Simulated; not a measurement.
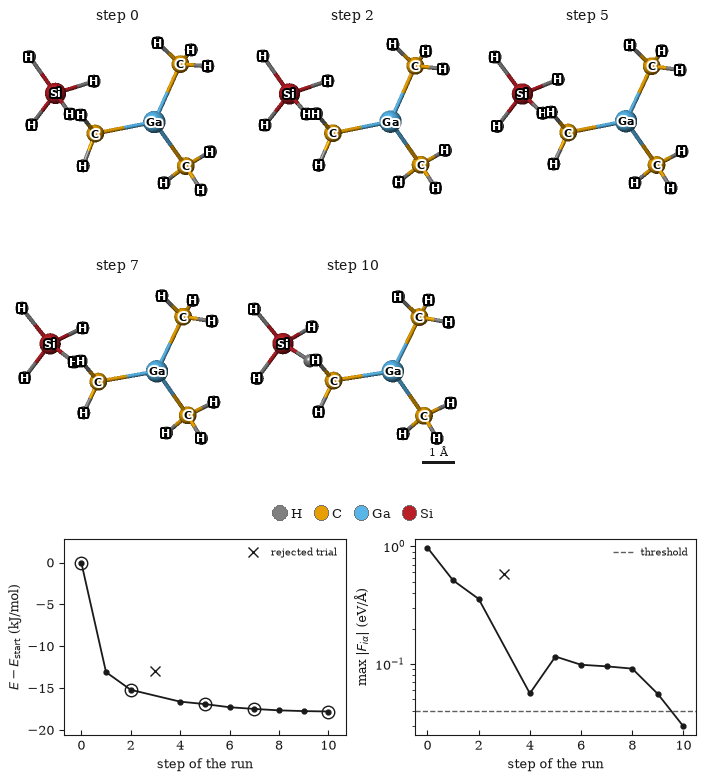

Frames of a constrained relaxation of C$_{3}$H$_{12}$GaSi (multiplicity 2), marked on the history of the run. Style: ball-and-stick. Shown at a tilt.

The reaction that was planned forms H1–Si6 and breaks H1–C2 (atoms numbered from 1 in input order).

The calculation used UKS PBE0-D4/def2-SVP. (held fixed: the distance between atoms 1 (H) and 6 (Si), the distance between atoms 1 (H) and 2 (C), counting from 1; force threshold 0.04 eV/Å; at most 150 steps)

What happens along the run?

The largest move after the best rigid fit is that of an H atom, 0.68 Å. Largest moves by element: H 0.68 Å, Si 0.24 Å, C 0.22 Å, Ga 0.12 Å. Among the contacts that change: C–Ga 2.044 → 1.972 Å, C–Ga 1.991 → 1.948 Å, H–Si 1.460 → 1.496 Å, C–H 1.094 → 1.100 Å. Bond angles that change, for instance: H–Si–H 106.2° → 109.0°, Ga–C–H 111.8° → 109.5°. After 9 accepted moves (10 points after the start) the energy has fallen by 17.8 kJ/mol. The largest force component goes from 0.97 to 0.03 eV/Å. The line search rejected the trial step at point 3 of the run. From step 0 to 2: an H atom moves most (0.09 Å), energy −15.2 kJ/mol. From step 2 to 5: an H atom moves most (0.19 Å), energy −1.71 kJ/mol. From step 5 to 7: an H atom moves most (0.23 Å), energy −0.58 kJ/mol. From step 7 to 10: an H atom moves most (0.21 Å), energy −0.31 kJ/mol.

```tsv
step	E − E(0), kJ/mol	largest force component, eV/Å	note
0	0.00	0.9740	
1	-13.08	0.5140	
2	-15.20	0.3575	
3	-12.95	0.5813	rejected
4	-16.61	0.0563	
5	-16.90	0.1158	
6	-17.28	0.0986	
7	-17.48	0.0955	
8	-17.65	0.0914	
9	-17.74	0.0556	
10	-17.79	0.0295
```

The PBE0-D4/def2-SVP run behind this (17 atoms in its input) needed 24 s on one NVIDIA H100 GPU, with 4 threads of AMD EPYC 7R13. The command was `dft run in.yaml --threads 4 --pin off --events-out ev --progress --plain --max-ram 66560MiB --backend cuda --devices 0, --max-vram 37GiB`. The host and GPU were shared with other jobs. The program was a development build.
